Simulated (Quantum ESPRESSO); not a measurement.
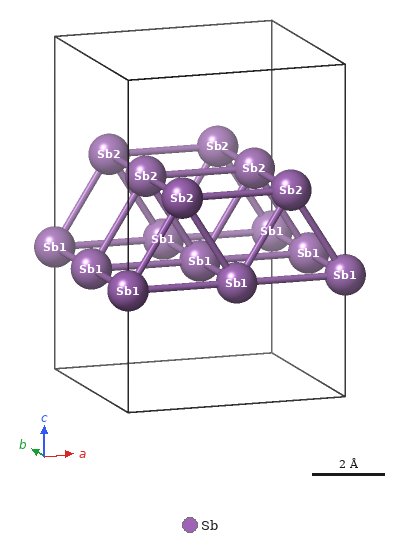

Figure 1. The input geometry (ball-and-stick view of the 2 × 2 repeat of the cell, with the vacuum cut short, seen slightly off an axis; atoms are numbered from 1 in the order of the input). Near neighbours in the crystal (not all of them lie inside the picture): Sb has 6 Sb at 3.02 to 3.23 Å.

**Workfunction calculation of Sb (part 1 of 2)**

The run: workfunction calculation of Sb (2 atoms in the cell). Method and program: Kohn-Sham DFT of a periodic cell, PBE, PseudoDojo 0.4.1 SR PBE standard, no spin polarisation (Quantum ESPRESSO 7.5).

What the program printed:
```
This program is part of the open-source Quantum ESPRESSO suite
     for quantum simulation of materials; please cite
         "P. Giannozzi et al., J. Phys.:Condens. Matter 21 395502 (2009);
         "P. Giannozzi et al., J. Phys.:Condens. Matter 29 465901 (2017);
         "P. Giannozzi et al., J. Chem. Phys. 152 154105 (2020);
          URL
     in publications or presentations arising from this work. More details at

     Message from routine setup:
     using ibrav=0 with symmetry is DISCOURAGED, use correct ibrav instead

     K-points division:     npool     =       2
     Subspace diagonalization in iterative solution of the eigenvalue problem:
     a serial algorithm will be used

     G-vector sticks info
     --------------------
     sticks:   dense  smooth     PW     G-vecs:    dense   smooth      PW
     Sum         915     915    261               205599   205599   32097

     Using Slab Decomposition

     bravais-lattice index     =            0
     lattice parameter (alat)  =       8.0000  a.u.
     unit-cell volume          =    2126.0963 (a.u.)^3
     number of atoms/cell      =            2
     number of atomic types    =            1
     number of electrons       =        30.00
     number of Kohn-Sham states=           22
     kinetic-energy cutoff     =      80.0000  Ry
     charge density cutoff     =     320.0000  Ry
     scf convergence threshold =      2.0E-09
     mixing beta               =       0.3000
     number of iterations used =            8  local-TF  mixing
     Exchange-correlation= PBE
                           (   1   4   3   4   0   0   0)

     Effective Screening Medium Method
     =================================
     Boundary Conditions: Vacuum-Slab-Vacuum
     total charge in unit cell        =   0.0000
     grid points for fit at edges     =        4

     celldm(1)=   8.000000  celldm(2)=   0.000000  celldm(3)=   0.000000
     celldm(4)=   0.000000  celldm(5)=   0.000000  celldm(6)=   0.000000

     crystal axes: (cart. coord. in units of alat)
               a(1) = (   0.763109  -0.000000   0.000000 )
               a(2) = (  -0.000000   0.734584   0.000000 )
               a(3) = (   0.000000   0.000000   7.407726 )

     reciprocal axes: (cart. coord. in units 2 pi/alat)
               b(1) = (  1.310428  0.000000 -0.000000 )
               b(2) = (  0.000000  1.361315 -0.000000 )
               b(3) = ( -0.000000 -0.000000  0.134994 )

     PseudoPot. # 1 for Sb read from file:
     Sb.upf
     Pseudo is Norm-conserving + core correction, Zval = 15.0
     Generated using ONCVPSP code by D. R. Hamann
     Using radial grid of 1434 points,  6 beta functions with:
                l(1) =   0
                l(2) =   0
                l(3) =   1
                l(4) =   1
                l(5) =   2
                l(6) =   2

     atomic species   valence    mass     pseudopotential
     Sb               15.00   121.76000     Sb( 1.00)

      8 Sym. Ops., with inversion, found ( 4 have fractional translation)

   Cartesian axes

     site n.     atom                  positions (alat units)
         1        Sb     tau(   1) = (   0.0000000   0.0000000  -0.3008278  )
         2        Sb     tau(   2) = (   0.3815546   0.0000000   0.3008278  )

     number of k points=    25  Fermi-Dirac smearing, width (Ry)=  0.0037
                       cart. coord. in units 2pi/alat
        k(    1) = (   0.0000000   0.0000000   0.0000000), wk =   0.0277778
        k(    2) = (   0.0000000   0.1512572   0.0000000), wk =   0.0555556
        k(    3) = (   0.0000000   0.3025145   0.0000000), wk =   0.0555556
        k(    4) = (   0.0000000   0.4537717   0.0000000), wk =   0.0555556
        k(    5) = (   0.0000000   0.6050289   0.0000000), wk =   0.0555556
        k(    6) = (   0.1638036   0.0000000   0.0000000), wk =   0.0555556
        k(    7) = (   0.1638036   0.1512572   0.0000000), wk =   0.1111111
        k(    8) = (   0.1638036   0.3025145   0.0000000), wk =   0.1111111
        k(    9) = (   0.1638036   0.4537717   0.0000000), wk =   0.1111111
        k(   10) = (   0.1638036   0.6050289   0.0000000), wk =   0.1111111
        k(   11) = (   0.3276071   0.0000000   0.0000000), wk =   0.0555556
        k(   12) = (   0.3276071   0.1512572   0.0000000), wk =   0.1111111
        k(   13) = (   0.3276071   0.3025145   0.0000000), wk =   0.1111111
        k(   14) = (   0.3276071   0.4537717   0.0000000), wk =   0.1111111
        k(   15) = (   0.3276071   0.6050289   0.0000000), wk =   0.1111111
        k(   16) = (   0.4914107   0.0000000   0.0000000), wk =   0.0555556
        k(   17) = (   0.4914107   0.1512572   0.0000000), wk =   0.1111111
        k(   18) = (   0.4914107   0.3025145   0.0000000), wk =   0.1111111
        k(   19) = (   0.4914107   0.4537717   0.0000000), wk =   0.1111111
        k(   20) = (   0.4914107   0.6050289   0.0000000), wk =   0.1111111
        k(   21) = (  -0.6552142   0.0000000   0.0000000), wk =   0.0277778
        k(   22) = (  -0.6552142   0.1512572   0.0000000), wk =   0.0555556
        k(   23) = (  -0.6552142   0.3025145   0.0000000), wk =   0.0555556
        k(   24) = (  -0.6552142   0.4537717   0.0000000), wk =   0.0555556
        k(   25) = (  -0.6552142   0.6050289   0.0000000), wk =   0.0555556

     Dense  grid:   205599 G-vectors     FFT dimensions: (  36,  36, 360)

     Initial potential from superposition of free atoms

     starting charge      29.9989, renormalised to      30.0000

     negative rho (up, down):  2.017E-05 0.000E+00
     Starting wfcs are   18 randomized atomic wfcs +    4 random wfcs

     Self-consistent Calculation

     iteration #  1     ecut=    80.00 Ry     beta= 0.30
     Davidson diagonalization with overlap
     c_bands:  1 eigenvalues not converged
     c_bands:  1 eigenvalues not converged
     c_bands:  1 eigenvalues not converged
     c_bands:  2 eigenvalues not converged
     c_bands:  2 eigenvalues not converged
     ethr =  1.00E-02,  avg # of iterations = 17.2

     Threshold (ethr) on eigenvalues was too large:
     Diagonalizing with lowered threshold

     Davidson diagonalization with overlap
     c_bands:  4 eigenvalues not converged
     c_bands:  4 eigenvalues not converged
     c_bands:  4 eigenvalues not converged
     c_bands:  5 eigenvalues not converged
     c_bands:  4 eigenvalues not converged
     c_bands:  4 eigenvalues not converged
     c_bands:  4 eigenvalues not converged
     c_bands:  4 eigenvalues not converged
     c_bands:  4 eigenvalues not converged
     c_bands:  3 eigenvalues not converged
     c_bands:  5 eigenvalues not converged
     c_bands:  4 eigenvalues not converged
     c_bands:  4 eigenvalues not converged
     ethr =  2.91E-05,  avg # of iterations = 20.0

     total energy              =    -363.78242773 Ry
     estimated scf accuracy    <       0.01331331 Ry

     iteration #  2     ecut=    80.00 Ry     beta= 0.30
     Davidson diagonalization with overlap
     c_bands:  2 eigenvalues not converged
     c_bands:  4 eigenvalues not converged
     c_bands:  3 eigenvalues not converged
     c_bands:  3 eigenvalues not converged
     c_bands:  3 eigenvalues not converged
     c_bands:  4 eigenvalues not converged
     c_bands:  3 eigenvalues not converged
     c_bands:  3 eigenvalues not converged
     c_bands:  3 eigenvalues not converged
     c_bands:  1 eigenvalues not converged
     c_bands:  3 eigenvalues not converged
     c_bands:  3 eigenvalues not converged
     c_bands:  3 eigenvalues not converged
     ethr =  4.44E-05,  avg # of iterations = 18.0

     total energy              =    -363.77915733 Ry
     estimated scf accuracy    <       0.00934424 Ry

     iteration #  3     ecut=    80.00 Ry     beta= 0.30
     Davidson diagonalization with overlap
     c_bands:  3 eigenvalues not converged
     c_bands:  2 eigenvalues not converged
     c_bands:  3 eigenvalues not converged
     c_bands:  2 eigenvalues not converged
     c_bands:  1 eigenvalues not converged
     c_bands:  4 eigenvalues not converged
     c_bands:  2 eigenvalues not converged
     c_bands:  3 eigenvalues not converged
     c_bands:  2 eigenvalues not converged
     c_bands:  2 eigenvalues not converged
     c_bands:  4 eigenvalues not converged
     c_bands:  2 eigenvalues not converged
     c_bands:  4 eigenvalues not converged
     ethr =  3.11E-05,  avg # of iterations = 15.4

     total energy              =    -363.78040585 Ry
     estimated scf accuracy    <       0.00070553 Ry

     iteration #  4     ecut=    80.00 Ry     beta= 0.30
     Davidson diagonalization with overlap
     c_bands:  4 eigenvalues not converged
     c_bands:  3 eigenvalues not converged
     c_bands:  4 eigenvalues not converged
     c_bands:  4 eigenvalues not converged
     c_bands:  3 eigenvalues not converged
     c_bands:  4 eigenvalues not converged
     c_bands:  3 eigenvalues not converged
     c_bands:  4 eigenvalues not converged
     c_bands:  3 eigenvalues not converged
     c_bands:  3 eigenvalues not converged
     c_bands:  4 eigenvalues not converged
     c_bands:  3 eigenvalues not converged
     c_bands:  4 eigenvalues not converged
     ethr =  2.35E-06,  avg # of iterations = 20.0

     total energy              =    -363.78096966 Ry
     estimated scf accuracy    <       0.00045486 Ry

     iteration #  5     ecut=    80.00 Ry     beta= 0.30
     Davidson diagonalization with overlap
     c_bands:  3 eigenvalues not converged
     c_bands:  3 eigenvalues not converged
     c_bands:  4 eigenvalues not converged
     c_bands:  3 eigenvalues not converged
     c_bands:  2 eigenvalues not converged
     c_bands:  3 eigenvalues not converged
     c_bands:  4 eigenvalues not converged
     c_bands:  2 eigenvalues not converged
     c_bands:  3 eigenvalues not converged
     c_bands:  2 eigenvalues not converged
     c_bands:  4 eigenvalues not converged
     c_bands:  3 eigenvalues not converged
     c_bands:  4 eigenvalues not converged
     ethr =  1.52E-06,  avg # of iterations = 18.7

     total energy              =    -363.78092552 Ry
     estimated scf accuracy    <       0.00035667 Ry

     iteration #  6     ecut=    80.00 Ry     beta= 0.30
     Davidson diagonalization with overlap
     c_bands:  3 eigenvalues not converged
     c_bands:  2 eigenvalues not converged
     c_bands:  4 eigenvalues not converged
     c_bands:  4 eigenvalues not converged
     c_bands:  1 eigenvalues not converged
     c_bands:  3 eigenvalues not converged
     c_bands:  3 eigenvalues not converged
     c_bands:  2 eigenvalues not converged
     c_bands:  3 eigenvalues not converged
     c_bands:  2 eigenvalues not converged
     c_bands:  1 eigenvalues not converged
     c_bands:  2 eigenvalues not converged
     c_bands:  2 eigenvalues not converged
     ethr =  1.19E-06,  avg # of iterations = 14.2

     negative rho (up, down):  1.231E-04 0.000E+00

     total energy              =    -363.78093646 Ry
     estimated scf accuracy    <       0.00022866 Ry

     iteration #  7     ecut=    80.00 Ry     beta= 0.30
     Davidson diagonalization with overlap
     c_bands:  3 eigenvalues not converged
     c_bands:  2 eigenvalues not converged
     c_bands:  4 eigenvalues not converged
     c_bands:  3 eigenvalues not converged
     c_bands:  2 eigenvalues not converged
     c_bands:  3 eigenvalues not converged
     c_bands:  3 eigenvalues not converged
     c_bands:  3 eigenvalues not converged
     c_bands:  2 eigenvalues not converged
     c_bands:  2 eigenvalues not converged
     c_bands:  3 eigenvalues not converged
     c_bands:  3 eigenvalues not converged
     c_bands:  4 eigenvalues not converged
     ethr =  7.62E-07,  avg # of iterations = 17.2

     negative rho (up, down):  2.113E-03 0.000E+00

     total energy              =    -363.78100452 Ry
     estimated scf accuracy    <       0.00012826 Ry

     iteration #  8     ecut=    80.00 Ry     beta= 0.30
     Davidson diagonalization with overlap
     c_bands:  3 eigenvalues not converged
     c_bands:  1 eigenvalues not converged
     c_bands:  4 eigenvalues not converged
     c_bands:  2 eigenvalues not converged
     c_bands:  2 eigenvalues not converged
     c_bands:  4 eigenvalues not converged
     c_bands:  3 eigenvalues not converged
     c_bands:  2 eigenvalues not converged
     c_bands:  2 eigenvalues not converged
     c_bands:  2 eigenvalues not converged
     c_bands:  2 eigenvalues not converged
     c_bands:  1 eigenvalues not converged
     c_bands:  2 eigenvalues not converged
     ethr =  4.28E-07,  avg # of iterations = 16.9

     negative rho (up, down):  1.523E-03 0.000E+00

     total energy              =    -363.78102943 Ry
     estimated scf accuracy    <       0.00009951 Ry

     iteration #  9     ecut=    80.00 Ry     beta= 0.30
     Davidson diagonalization with overlap
     c_bands:  3 eigenvalues not converged
     c_bands:  2 eigenvalues not converged
     c_bands:  2 eigenvalues not converged
     c_bands:  3 eigenvalues not converged
     c_bands:  1 eigenvalues not converged
     c_bands:  2 eigenvalues not converged
     c_bands:  3 eigenvalues not converged
     c_bands:  2 eigenvalues not converged
     c_bands:  2 eigenvalues not converged
     c_bands:  1 eigenvalues not converged
     c_bands:  2 eigenvalues not converged
     c_bands:  1 eigenvalues not converged
     c_bands:  2 eigenvalues not converged
     ethr =  3.32E-07,  avg # of iterations = 15.4

     negative rho (up, down):  3.153E-03 0.000E+00

     total energy              =    -363.78105714 Ry
     estimated scf accuracy    <       0.00004617 Ry

     iteration # 10     ecut=    80.00 Ry     beta= 0.30
     Davidson diagonalization with overlap
     c_bands:  3 eigenvalues not converged
     c_bands:  1 eigenvalues not converged
     c_bands:  1 eigenvalues not converged
     c_bands:  2 eigenvalues not converged
     c_bands:  2 eigenvalues not converged
     c_bands:  3 eigenvalues not converged
     c_bands:  1 eigenvalues not converged
     c_bands:  1 eigenvalues not converged
     c_bands:  2 eigenvalues not converged
     c_bands:  2 eigenvalues not converged
     c_bands:  2 eigenvalues not converged
     c_bands:  1 eigenvalues not converged
     ethr =  1.54E-07,  avg # of iterations = 15.3

     negative rho (up, down):  1.176E-03 0.000E+00

     total energy              =    -363.78096040 Ry
     estimated scf accuracy    <       0.00002680 Ry

     iteration # 11     ecut=    80.00 Ry     beta= 0.30
     Davidson diagonalization with overlap
     c_bands:  3 eigenvalues not converged
     c_bands:  1 eigenvalues not converged
     c_bands:  2 eigenvalues not converged
     c_bands:  1 eigenvalues not converged
     c_bands:  2 eigenvalues not converged
     c_bands:  1 eigenvalues not converged
     c_bands:  1 eigenvalues not converged
     c_bands:  2 eigenvalues not converged
     c_bands:  1 eigenvalues not converged
     ethr =  8.93E-08,  avg # of iterations = 12.7

     negative rho (up, down):  1.054E-03 0.000E+00

     total energy              =    -363.78094585 Ry
     estimated scf accuracy    <       0.00000515 Ry

     iteration # 12     ecut=    80.00 Ry     beta= 0.30
     Davidson diagonalization with overlap
     c_bands:  1 eigenvalues not converged
     c_bands:  2 eigenvalues not converged
     c_bands:  1 eigenvalues not converged
     c_bands:  2 eigenvalues not converged
     c_bands:  1 eigenvalues not converged
     ethr =  1.72E-08,  avg # of iterations =  9.1

     negative rho (up, down):  7.880E-05 0.000E+00

     total energy              =    -363.78088918 Ry
     estimated scf accuracy    <       0.00000300 Ry

     iteration # 13     ecut=    80.00 Ry     beta= 0.30
     Davidson diagonalization with overlap
     c_bands:  1 eigenvalues not converged
     c_bands:  1 eigenvalues not converged
     c_bands:  1 eigenvalues not converged
     c_bands:  1 eigenvalues not converged
     c_bands:  2 eigenvalues not converged
     c_bands:  1 eigenvalues not converged
     c_bands:  1 eigenvalues not converged
     c_bands:  2 eigenvalues not converged
     c_bands:  1 eigenvalues not converged
     c_bands:  1 eigenvalues not converged
     c_bands:  1 eigenvalues not converged
     ethr =  1.00E-08,  avg # of iterations = 15.8
```

Time and hardware: the Quantum ESPRESSO run behind this needed 7.5 min of wall time on 2 MPI ranks of Arm Neoverse V1. The host was shared with other jobs.
